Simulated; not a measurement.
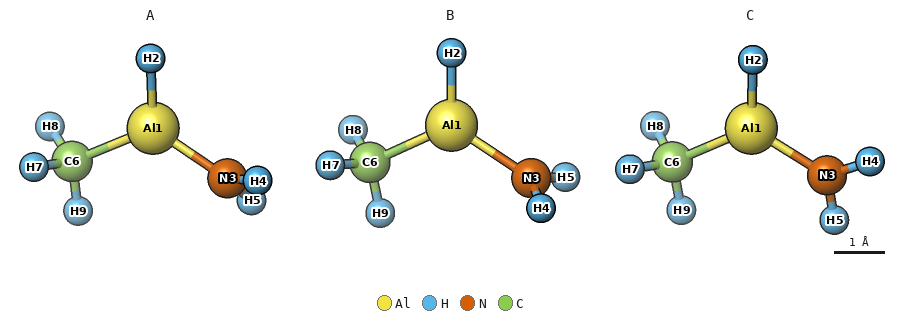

3 geometries from one relaxation of CH₆AlN, in shuffled order. Style: ball-and-stick. Shown at a tilt.

The run prepares the start of a later molecular dynamics calculation, from a guessed geometry.

These are results of RKS BLYP-D4/def2-SVP, not measurements. Set-up: no spin polarisation; force threshold 0.02 eV/Å; at most 40 steps.

### Put them in the order of the run, from the start to the converged end.

B, A, C. They are steps 0, 4, 10, at +74.4 kJ/mol, +25.4 kJ/mol relative to the last. The atom that moves furthest after the best rigid fit is H4 (1.16 Å). By element the largest moves are H 1.16 Å, Al 0.11 Å, N 0.10 Å, C 0.09 Å. Near-neighbour distances that change, for instance: Al1–N3 1.920 → 1.790 Å, N3–H4 1.060 → 1.024 Å, Al1–H2 1.560 → 1.595 Å. Bond angles that change, for instance: H4–N3–H5 120.0° → 109.4°, Al1–N3–H5 120.0° → 125.8°, Al1–N3–H4 120.0° → 124.8°. Among other motions, groups turn about Al1–N3 by about 90°. Over 10 geometry steps the energy falls by 74.4 kJ/mol. The largest force component goes from 1.7 to 0.0087 eV/Å.

Cost: the BLYP-D4/def2-SVP relaxation behind this (9 atoms in its input) took 13 s of wall time on 2 threads of Arm Neoverse V2, with a peak memory of 0.14 GiB. The command was `dft run input.yaml --threads 2 --pin off --max-ram 3072MiB --backend cpu --events-out ev --progress --plain --runs-dir out`. The host was shared, so the time is rough. The program was a development build.
